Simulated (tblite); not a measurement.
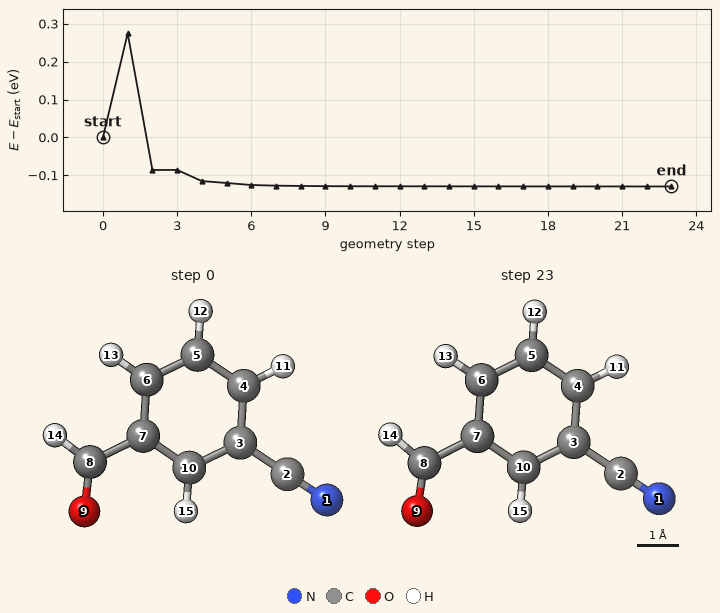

First and last geometry of a relaxation of C8H5NO, with the history of the run. The picture is a ball-and-stick view, seen face on.

Method: GFN2-xTB geometry optimisation, gas phase in tblite. 

Q: What do the curves and the structures tell?

A: It converged. The largest move after the best rigid fit is that of N1, 0.052 Å. By element the largest moves are N 0.052 Å, H 0.041 Å, O 0.035 Å, C 0.028 Å. Near-neighbour distances that change, for instance: N1–C2 1.176 → 1.145 Å, C8–O9 1.232 → 1.202 Å, C3–C10 1.407 → 1.391 Å, C3–C4 1.412 → 1.397 Å. Among the angles between lasting bonds that change: C7–C8–H14 117.0° → 113.6°, C7–C8–O9 122.0° → 125.1°. After 23 geometry steps the energy has fallen by 0.129 eV.
